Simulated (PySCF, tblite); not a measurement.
**C₅H₁₂Ge₂O: geometry, infrared bands and NMR shifts**

Aim: predict the infrared bands and NMR shifts of C₅H₁₂Ge₂O (`[GeH3][CH2][C@@H]1OCC=[CH][GeH2]1`).

Computed with tblite 0.8.0 and PySCF 2.14.0, with density-fitted response routines of our own, on a single molecule in the gas phase. Atoms are numbered from 0 throughout.

## (1) Starting geometry

20 atoms, charge 0, multiplicity 1; geometry from: force field or distance geometry start.

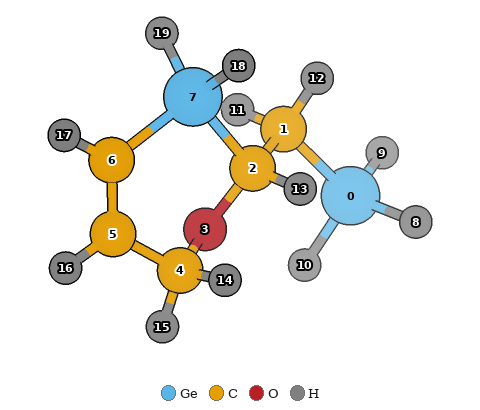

The starting geometry (germanium blue, carbon amber, oxygen red, hydrogen grey), atoms numbered; sticks join atoms by distance.

## (2) Geometry optimisation with GFN2-xTB

Job settings and geometry (Å):

```
{"job": {"kind": "relax", "xc": "GFN2-xTB", "basis": "xTB"}, "charge": 0, "multiplicity": 1}
Ge     3.080300     0.013900    -0.382500
C      1.557200     0.449800     0.768700
C      0.297600    -0.245600     0.293800
O     -0.067800     0.275900    -0.993100
C     -1.184200    -0.433200    -1.504200
C     -2.488700     0.086300    -0.945300
C     -2.647200     0.310900     0.363400
Ge    -1.153100     0.107000     1.560000
H      3.289300    -1.521600    -0.399800
H      4.343400     0.710600     0.162200
H      2.774300     0.514800    -1.820600
H      1.418200     1.544100     0.794200
H      1.802700     0.103100     1.815900
H      0.482500    -1.339700     0.245300
H     -1.114700    -1.523000    -1.349100
H     -1.202500    -0.277500    -2.598600
H     -3.317200     0.263400    -1.612000
H     -3.607100     0.634600     0.753500
H     -1.361100    -1.093900     2.521800
H     -0.907000     1.430900     2.323600
```

Run with:

```console
OMP_NUM_THREADS=1 python probes_run.py task.json out
```

This one command runs all jobs of the session in turn.

The program printed:

```text
step      E/eV     max force
  0    -671.25968    1.192
  1    -671.35643    0.693
  2    -671.42269    0.786
  3    -671.45170    0.433
  4    -671.46795    0.240
  5    -671.47843    0.321
  6    -671.49230    0.388
  7    -671.50265    0.262
  8    -671.51036    0.215
  9    -671.51603    0.225
 10    -671.52218    0.261
 11    -671.52787    0.204
 12    -671.53220    0.133
 13    -671.53540    0.141
 14    -671.53836    0.131
 15    -671.54166    0.193
 16    -671.54519    0.189
 17    -671.54838    0.136
 18    -671.55129    0.136
 19    -671.55446    0.142
 20    -671.55781    0.151
 21    -671.56057    0.127
 22    -671.56252    0.097
 23    -671.56422    0.107
 24    -671.56626    0.137
 25    -671.56859    0.127
 26    -671.57066    0.094
 27    -671.57230    0.080
 28    -671.57386    0.091
 29    -671.57578    0.105
 30    -671.57811    0.117
 31    -671.58063    0.116
 32    -671.58331    0.135
 33    -671.58634    0.146
 34    -671.58971    0.155
 35    -671.59306    0.149
 36    -671.59626    0.132
 37    -671.59956    0.127
 38    -671.60296    0.187
 39    -671.60607    0.171
 40    -671.60848    0.104
 41    -671.61026    0.104
 42    -671.61189    0.122
 43    -671.61382    0.160
 44    -671.61614    0.151
 45    -671.61861    0.101
 46    -671.62088    0.102
 47    -671.62278    0.107
 48    -671.62439    0.124
 49    -671.62600    0.107
 50    -671.62775    0.105
 51    -671.62960    0.099
 52    -671.63157    0.128
 53    -671.63367    0.139
 54    -671.63592    0.161
 55    -671.63829    0.150
 56    -671.64084    0.098
 57    -671.64249    0.091
 58    -671.64395    0.092
 59    -671.64593    0.118
 60    -671.64825    0.107
 61    -671.65081    0.117
 62    -671.65361    0.136
 63    -671.65675    0.169
 64    -671.66031    0.210
 65    -671.66402    0.181
 66    -671.66799    0.143
 67    -671.67118    0.115
 68    -671.67421    0.122
 69    -671.67812    0.139
 70    -671.68146    0.125
 71    -671.68327    0.102
 72    -671.68516    0.087
 73    -671.68638    0.076
 74    -671.68873    0.101
 75    -671.69040    0.128
 76    -671.69213    0.113
 77    -671.69309    0.068
 78    -671.69371    0.062
 79    -671.69416    0.062
 80    -671.69472    0.083
 81    -671.69523    0.065
 82    -671.69555    0.029
 83    -671.69571    0.028
 84    -671.69584    0.030
 85    -671.69599    0.036
 86    -671.69619    0.032
 87    -671.69640    0.033
 88    -671.69660    0.028
 89    -671.69677    0.037
 90    -671.69691    0.032
 91    -671.69703    0.022
 92    -671.69713    0.019
 93    -671.69720    0.018
 94    -671.69727    0.015
 95    -671.69731    0.016
 96    -671.69735    0.015
 97    -671.69738    0.015
 98    -671.69742    0.015
 99    -671.69746    0.015
100    -671.69750    0.018
101    -671.69755    0.019
102    -671.69761    0.020
103    -671.69770    0.021
104    -671.69781    0.025
105    -671.69793    0.025
106    -671.69804    0.024
107    -671.69815    0.024
108    -671.69824    0.029
109    -671.69833    0.027
110    -671.69841    0.027
111    -671.69849    0.022
112    -671.69858    0.023
113    -671.69867    0.021
114    -671.69874    0.017
115    -671.69881    0.015
116    -671.69887    0.015
117    -671.69891    0.012
118    -671.69892    0.009
```

Along the way: (not every step is listed)

```
step  energy from step 0 (eV)  largest force (eV/Å)
   0                   0.0000                1.1921
   1                  -0.0968                0.6935
   2                  -0.1630                0.7860
   3                  -0.1920                0.4326
   4                  -0.2083                0.2398
   5                  -0.2188                0.3211
   6                  -0.2326                0.3884
   7                  -0.2430                0.2623
   8                  -0.2507                0.2151
  18                  -0.2916                0.1361
  28                  -0.3142                0.0914
  38                  -0.3433                0.1874
  48                  -0.3647                0.1235
  58                  -0.3843                0.0917
  68                  -0.4145                0.1222
  78                  -0.4340                0.0620
  88                  -0.4369                0.0279
  98                  -0.4377                0.0153
 108                  -0.4386                0.0285
 113                  -0.4390                0.0210
 114                  -0.4391                0.0175
 115                  -0.4391                0.0154
 116                  -0.4392                0.0148
 117                  -0.4392                0.0117
 118                  -0.4392                0.0091
```

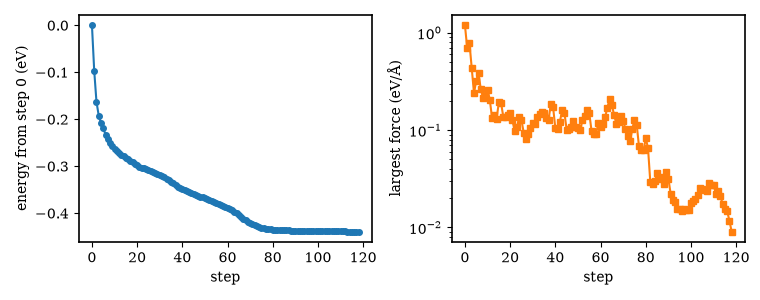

Energy and force, step by step.

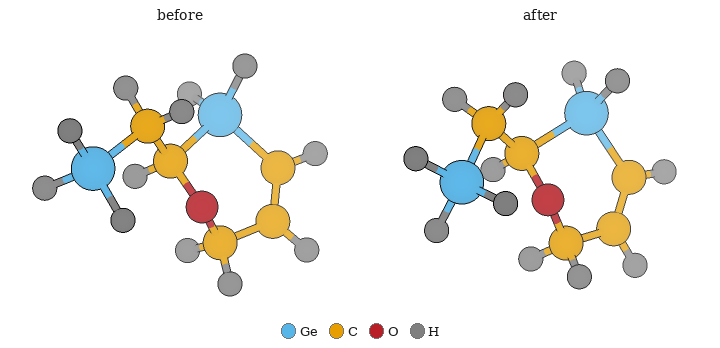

Before and after, at one scale.

Close pairs (by a distance rule), those that changed most:

```
   bond  before (Å)  after (Å)  change (Å)
Ge0–H10       1.553      1.488      -0.065
 Ge0–H8       1.550      1.496      -0.053
Ge7–H19       1.548      1.504      -0.044
Ge7–H18       1.553      1.510      -0.043
 C1–H12       1.130      1.090      -0.040
 Ge0–H9       1.542      1.505      -0.037
 C2–Ge7       1.958      1.988      +0.031
 C6–Ge7       1.925      1.946      +0.021
```

The next job starts from the end point, and lists it.

## (3) Infrared spectrum with GFN2-xTB

Job settings and geometry (Å):

```
{"job": {"kind": "ir", "xc": "GFN2-xTB", "basis": "xTB"}, "charge": 0, "multiplicity": 1}
Ge     2.769161     0.154623    -0.628151
C      1.673941     0.153680     1.018573
C      0.287946    -0.300902     0.613060
O      0.092948     0.211949    -0.709321
C     -0.918163    -0.412134    -1.454325
C     -2.321998    -0.207047    -0.957909
C     -2.645546     0.187042     0.266551
Ge    -1.260749     0.450147     1.608697
H      2.586692    -1.110175    -1.406632
H      4.227191     0.211861    -0.259677
H      2.515518     1.318138    -1.520899
H      1.644355     1.168372     1.418007
H      2.084117    -0.494035     1.792909
H      0.255753    -1.399186     0.572073
H     -0.725783    -1.497889    -1.523299
H     -0.829212     0.007008    -2.461800
H     -3.079693    -0.420465    -1.703976
H     -3.691260     0.311118     0.515799
H     -1.641480    -0.225710     2.904024
H     -1.028886     1.904284     1.913259
```

The program printed:

```text
mode    cm-1     km/mol
  1      51.6      1.18
  2      66.6      0.44
  3     104.5      0.99
  4     169.0      1.83
  5     207.9      1.14
  6     240.2      7.56
  7     256.3     12.03
  8     295.3      2.99
  9     318.9     15.15
 10     417.2     37.27
 11     450.5     14.92
 12     475.5     72.54
 13     517.4     57.08
 14     555.8      2.96
 15     575.9     20.01
 16     609.3     53.61
 17     620.8    187.66
 18     675.4     56.28
 19     693.3     51.71
 20     752.1    177.73
 21     775.5    344.36
 22     782.2     54.01
 23     823.8    208.83
 24     860.5    137.28
 25     884.9    126.37
 26     897.5      8.07
 27     931.9      2.72
 28     958.0     17.24
 29    1006.1     28.55
 30    1059.3      3.28
 31    1095.0     68.52
 32    1125.4     15.72
 33    1175.7     41.35
 34    1179.5      4.51
 35    1221.1      5.55
 36    1252.0     10.25
 37    1300.9      2.40
 38    1308.0     10.01
 39    1329.1      8.55
 40    1438.3      5.24
 41    1453.2      0.57
 42    1666.4     26.25
 43    1917.1    332.94
 44    1957.3    243.59
 45    1994.3    433.72
 46    2037.4    470.39
 47    2100.7    422.75
 48    2813.5     50.23
 49    2835.9     65.64
 50    2950.1     18.96
 51    2955.9     36.40
 52    2979.2     29.73
 53    3014.9     35.88
 54    3032.9     76.03
```

Which atoms move in the most intense modes:

```
cm⁻¹  km/mol                       atoms
 621   187.7          H19 49 %, H18 15 %
 776   344.4  H8 34 %, H10 34 %, H9 25 %
 824   208.8          H18 48 %, H19 47 %
1917   332.9          H18 77 %, H19 22 %
1957   243.6            H9 69 %, H8 23 %
1994   433.7          H19 76 %, H18 22 %
2037   470.4            H8 65 %, H9 28 %
2101   422.8           H10 85 %, H8 11 %
```

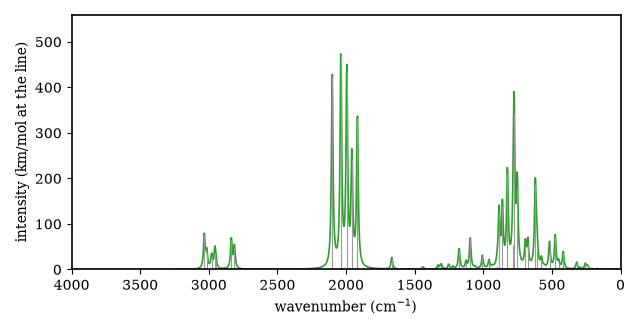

The infrared spectrum from these modes, unscaled. Lines are broadened to a width of 14 cm⁻¹ (Lorentzian).

## (4) Shielding tensors: PBE0/pcSseg-1

Settings changed since step 3:

```diff
@@ -1,2 +1,2 @@
-{"job": {"kind": "ir", "xc": "GFN2-xTB", "basis": "xTB"}, "charge": 0, "multiplicity": 1}
+{"job": {"kind": "nmr", "xc": "PBE0", "basis": "pcSseg-1"}, "charge": 0, "multiplicity": 1}
 Ge     2.769161     0.154623    -0.628151
```

Level: GIAO PBE0/pcSseg-1 NMR shielding, non-relativistic, gas phase.

The program printed:

```text
coarse grid: 75576 points
cycle   1  E = -4425.4703611397  dE = -3.710e-01  |g| = 1.299e+00  |ddm| = 4.249e+00
cycle   2  E = -4425.3546132064  dE =  1.157e-01  |g| = 1.446e+00  |ddm| = 1.619e+00
cycle   3  E = -4425.5993636701  dE = -2.448e-01  |g| = 2.612e-01  |ddm| = 1.191e+00
cycle   4  E = -4425.6107010994  dE = -1.134e-02  |g| = 9.055e-02  |ddm| = 2.488e-01
cycle   5  E = -4425.6118384209  dE = -1.137e-03  |g| = 1.115e-02  |ddm| = 7.295e-02
cycle   6  E = -4425.6118590144  dE = -2.059e-05  |g| = 5.826e-03  |ddm| = 1.396e-02
cycle   7  E = -4425.6118673394  dE = -8.325e-06  |g| = 1.223e-03  |ddm| = 5.791e-03
final grid: 157792 points
cycle   8  E = -4425.6119104995  dE =  5.703e-07  |g| = 1.999e-03  |ddm| = 3.376e-03
cycle   9  E = -4425.6119083441  dE =  2.155e-06  |g| = 3.514e-03  |ddm| = 4.470e-03
cycle  10  E = -4425.6119115163  dE = -3.172e-06  |g| = 1.811e-04  |ddm| = 2.880e-03
cycle  11  E = -4425.6119115240  dE = -7.775e-09  |g| = 2.583e-05  |ddm| = 1.702e-04
cycle  12  E = -4425.6119115241  dE = -9.004e-11  |g| = 8.903e-06  |ddm| = 2.442e-05
converged SCF energy = -4425.6119115241

GIAO shielding tensors (ppm)
atom      isotropic    diamagn.    paramagn.     s11        s22        s33       span
  0 Ge    1573.574    2753.799   -1180.225   1500.541   1542.602   1677.581    177.040
  1 C      164.306     250.821     -86.515    135.445    163.301    194.171     58.726
  2 C      113.717     249.606    -135.889     89.771     94.830    156.550     66.779
  3 O      263.762     402.191    -138.430    233.944    243.062    314.279     80.335
  4 C      111.955     243.520    -131.566     88.299     95.928    151.638     63.339
  5 C       32.467     257.226    -224.759    -93.350     37.342    153.408    246.758
  6 C       59.644     258.293    -198.650    -50.752     51.445    178.237    228.989
  7 Ge    1508.969    2754.317   -1245.348   1419.098   1515.993   1591.817    172.719
  8 H       28.340      29.550      -1.210     21.249     24.632     39.138     17.889
  9 H       28.324      28.261       0.063     21.610     22.421     40.941     19.331
 10 H       27.919      29.585      -1.666     20.628     24.240     38.890     18.262
 11 H       29.887      31.490      -1.603     23.816     30.482     35.362     11.546
 12 H       30.009      30.260      -0.251     24.450     28.649     36.930     12.480
 13 H       28.316      33.454      -5.138     25.548     28.168     31.233      5.685
 14 H       27.613      30.659      -3.047     22.632     27.571     32.635     10.004
 15 H       27.227      30.070      -2.844     21.801     26.103     33.776     11.974
 16 H       24.791      28.869      -4.079     23.121     24.433     26.818      3.696
 17 H       25.383      29.310      -3.926     23.317     25.730     27.104      3.787
 18 H       27.478      29.167      -1.689     21.194     21.793     39.446     18.252
 19 H       27.633      29.542      -1.909     21.454     23.013     38.431     16.977
```

Run time: 69 s. Hardware: 1 thread of Arm Neoverse V2, shared host; peak memory 1.1 GiB.

Shifts follow as δ = σ(reference) − σ, with reference shieldings (ppm) from runs at the same level and on the same kind of geometry: ¹H TMS 31.72, ¹³C TMS 186.9, ¹⁷O H2O 336.1, ⁷³Ge GeMe4 1331. The references are single molecules in the gas phase, so shifts against H2O, NH3, PH3, H3PO4 or CFCl3 are not on the usual liquid scales and can be off by tens of ppm. Atoms listed in one row are averaged.

```
      atoms                                                  environment  σ (ppm)  δ (ppm)
         C5                                                    alkene CH     32.5    154.5
         C6                                                    alkene CH     59.6    127.3
         C4                                  allylic sp3 CH2 bonded to O    112.0     75.0
         C2                                    sp3 CH bonded to Ge and O    113.7     73.2
         C1                                         sp3 CH2 bonded to Ge    164.3     22.6
        H16                                     hydrogen on an alkene CH    24.79     6.93
        H17                                     hydrogen on an alkene CH    25.38     6.33
        H15                   hydrogen on an allylic sp3 CH2 bonded to O    27.23     4.49
        H18  hydrogen on a germanium bonded to 2 C, in a 6-membered ring    27.48     4.24
        H14                   hydrogen on an allylic sp3 CH2 bonded to O    27.61     4.10
        H19  hydrogen on a germanium bonded to 2 C, in a 6-membered ring    27.63     4.08
H8, H9, H10                          hydrogen on a germanium bonded to C    28.19     3.52
        H13                     hydrogen on an sp3 CH bonded to Ge and O    28.32     3.40
        H11                          hydrogen on an sp3 CH2 bonded to Ge    29.89     1.83
        H12                          hydrogen on an sp3 CH2 bonded to Ge    30.01     1.71
        Ge7           germanium bonded to 2 C, 2 H, in a 6-membered ring     1509     -178
        Ge0                                   germanium bonded to C, 3 H     1574     -243
         O3                                                 ether oxygen    263.8     72.3
```

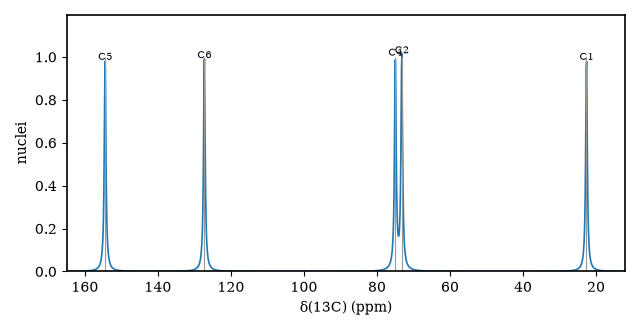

¹³C lines at the computed shifts, without couplings. Lines are broadened to a width of 0.53 ppm (Lorentzian).

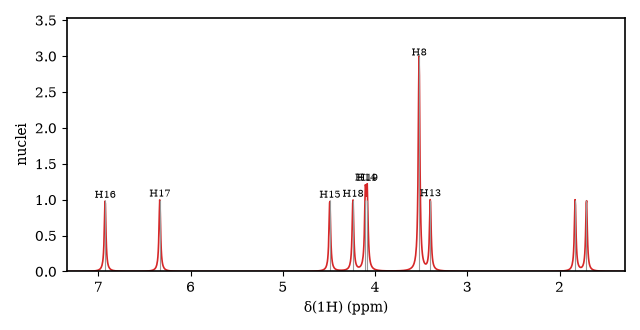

¹H lines at the computed shifts, without couplings. Lines are broadened to a width of 0.02 ppm (Lorentzian).

Charges from the same density, by scheme (e):

```
atoms  Mulliken    IAO  Hirshfeld  ESP fit
  Ge0      0.28   0.49       0.28     0.35
   C1     -0.42  -0.50      -0.16    -0.37
   C2     -0.23  -0.13      -0.03    -0.07
   O3     -0.53  -0.38      -0.11    -0.20
   C4      0.12  -0.06       0.00     0.00
   C5     -0.17  -0.14      -0.05    -0.13
   C6     -0.42  -0.41      -0.15    -0.36
  Ge7      0.60   0.61       0.32     0.34
```

Hirshfeld charges:

Ge0 0.28; C1 -0.16; C2 -0.03; O3 -0.11; C4 0.00; C5 -0.05; C6 -0.15; Ge7 0.32; H8 -0.08; H9 -0.09; H10 -0.08; H11 0.03; H12 0.04; H13 0.03; H14 0.04; H15 0.05; H16 0.05; H17 0.04; H18 -0.08; H19 -0.07

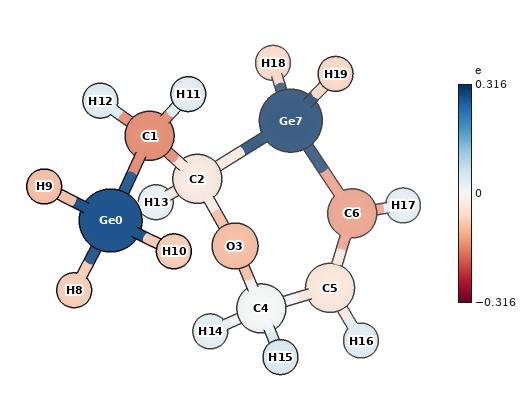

Hirshfeld charges, as colours on the atoms.

Mayer bond orders: Ge0–C1 0.91, C1–C2 0.98, C2–O3 0.83, O3–C4 0.93, C4–C5 1.03, C5–C6 1.90, C6–Ge7 0.88, Ge7–C2 0.84.

Ring of atoms C2, O3, C4, C5, C6, Ge7: NICS(0) -0.8, NICS(1) -1.4, NICS(1)zz 4.1 ppm (means of both faces).

## (5) Outcome

| quantity | value |
| --- | --- |
| strongest single infrared mode (GFN2-xTB) | 2037 cm⁻¹, 470 km/mol |
| zero-point energy (GFN2-xTB) | 90.3 kcal/mol |
| ¹³C shifts against TMS (PBE0/pcSseg-1) | 154.5, 127.3, 75.0, 73.2, 22.6 ppm |
| ¹H shifts against TMS (PBE0/pcSseg-1, means over atoms taken as alike) | 6.93, 6.33, 4.49, 4.24, 4.10, 4.08, 3.52, 3.40, 1.83, 1.71 ppm |
| ⁷³Ge shifts against GeMe4 (PBE0/pcSseg-1) | -178, -243 ppm |
| ¹⁷O shifts against H2O (PBE0/pcSseg-1) | 72.3 ppm |

What this shows: Relaxing lowered the energy by 0.439 eV in 118 steps; the close pair that moved most is Ge0–H10, from 1.553 to 1.488 Å. All 54 modes are real, so the xTB geometry is a minimum. The strongest single mode, at 2037 cm⁻¹, moves mainly H8. GFN2-xTB is a fitted tight-binding method: band positions and strengths are rough. Its intensities can rank the bands wrongly. At PBE0/pcSseg-1: Shielding is most anisotropic at C5 (span 247 ppm, paramagnetic term -225 ppm). Spin-orbit coupling is left out, which matters for shieldings and couplings at and beside the heavy atoms.
